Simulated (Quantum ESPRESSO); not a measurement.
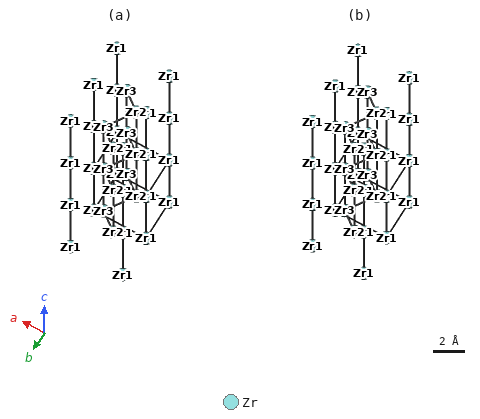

The structure of a crystal of Zr (a generated structure, set up in P6/mmm) before (left) and after (right) a relaxation, at one scale.

Style: ball-and-stick. Shown: the cell of the calculation, repeated 1 × 2 × 3 with one cell outlined, from a free direction.

The run lets cell and atoms move.

Computed with Kohn-Sham DFT of a periodic cell, PBEsol, GBRV 1.5 PBEsol in Quantum ESPRESSO 7.5.

Input
```
&CONTROL
  calculation = 'vc-relax'
  prefix = 'pwscf'
  outdir = './tmp'
  pseudo_dir = './pseudo'
  tprnfor = .true.
  tstress = .true.
  disk_io = 'low'
  nstep = 40
  forc_conv_thr = 0.0004
  etot_conv_thr = 1d-05
/
&SYSTEM
  ibrav = 0
  nat = 3
  ntyp = 1
  ecutwfc = 45
  ecutrho = 360
  nbnd = 26
  occupations = 'smearing'
  smearing = 'gaussian'
  degauss = 0.00734986
/
&ELECTRONS
  conv_thr = 6d-10
  electron_maxstep = 120
  mixing_beta = 0.5
/
&IONS
  ion_dynamics = 'bfgs'
/
&CELL
  cell_dynamics = 'bfgs'
  press = 20
  press_conv_thr = 0.3
/
ATOMIC_SPECIES
Zr    91.2240 zr_pbesol_v1.uspp.F.UPF
CELL_PARAMETERS angstrom
   5.0330000000    0.0000000000    0.0000000000
  -2.5165000000    4.3587058572    0.0000000000
   0.0000000000    0.0000000000    3.1320000000
ATOMIC_POSITIONS crystal
Zr     0.0000000000    0.0000000000    0.0000000000
Zr     0.3333333333    0.6666666667    0.5000000000
Zr     0.6666666667    0.3333333333    0.5000000000
K_POINTS automatic
14 14 19 0 0 0
```

Launched with:
```bash
OMP_NUM_THREADS=1 pw.x -in pw.in > pw.out
```

Question: Summarise the run.

Answer: The energy falls by 4.5 meV per atom in 5 geometry steps. With the target pressure of 2 GPa, the enthalpy E + pV changes by −18.5 meV per atom. All forces vanish by symmetry, so only the cell relaxes. Pressure: −3.01 GPa at the start and 1.98 GPa at the end. No atom moves by more than 0.005 Å relative to the cell. The volume changes by −4.9 %, with a = b 5.033 → 4.940 Å (−1.8 %), c 3.132 → 3.091 Å (−1.3 %). Near-neighbour distances that change, for instance: Zr1–Zr2 3.301 → 3.244 Å, Zr2–Zr3 2.906 → 2.852 Å, Zr1–Zr1 3.132 → 3.091 Å. The space group stays P6/mmm (No. 191). Cost: 27 min on 1 thread of AMD EPYC 7R43 64-Core Processor (Zen 3), with other jobs on the host, peak memory 0.5 GiB.
